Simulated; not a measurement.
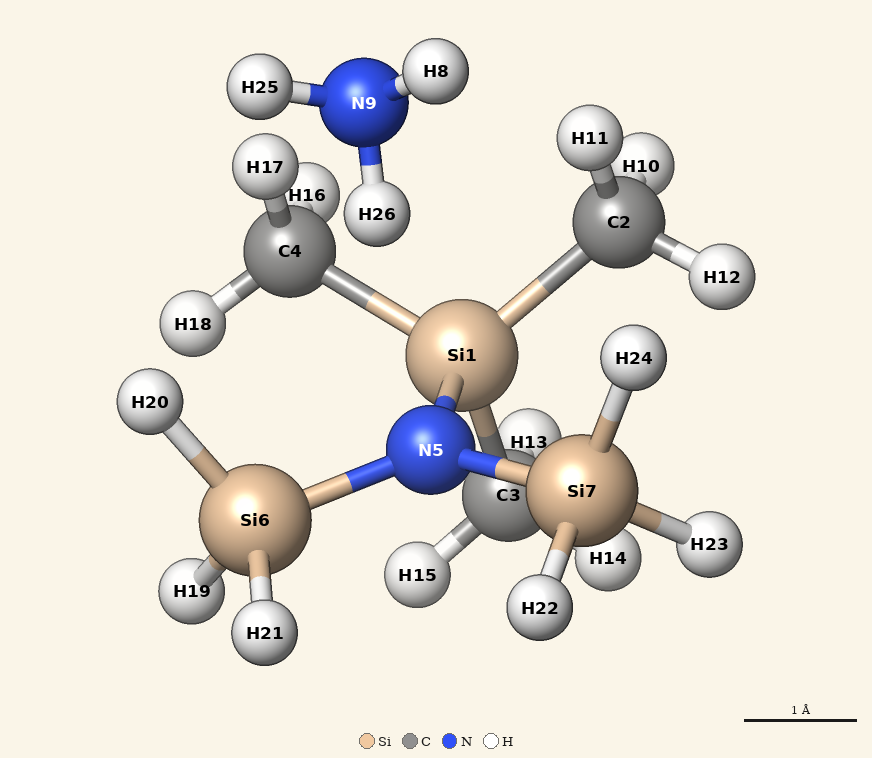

Numbered structure. Computed geometry: PBE0-D4/def2-TZVP optimisation.

What is the geometry at Si6?

Answer. Si6 has 4 neighbours (N5 at 1.73, H19 at 1.49, H20 at 1.49, H21 at 1.49 Å); the arrangement is tetrahedral.

How are the neighbours of atom 3 arranged?

Answer. C3 has 4 neighbours (Si1 at 1.87, H13 at 1.09, H14 at 1.09, H15 at 1.09 Å); the arrangement is tetrahedral.

How are the neighbours of atom 5 arranged?

Answer. N5 has 3 neighbours (Si1 at 1.77, Si6 at 1.73, Si7 at 1.73 Å); the arrangement is trigonal planar.

What is the geometry at Si1?

Answer. Si1 has 4 neighbours (C2 at 1.87, C3 at 1.87, C4 at 1.87, N5 at 1.77 Å); the arrangement is tetrahedral.

What is the dihedral angle C2–Si1–N5–Si7?

Answer. 35° in size, that is gauche.

The PBE0-D4/def2-TZVP run behind this (26 atoms in its input) needed 2.1 min on one NVIDIA H100 GPU, with 4 threads of AMD EPYC 7R13. The host and GPU were shared with other jobs. The program was a development build.
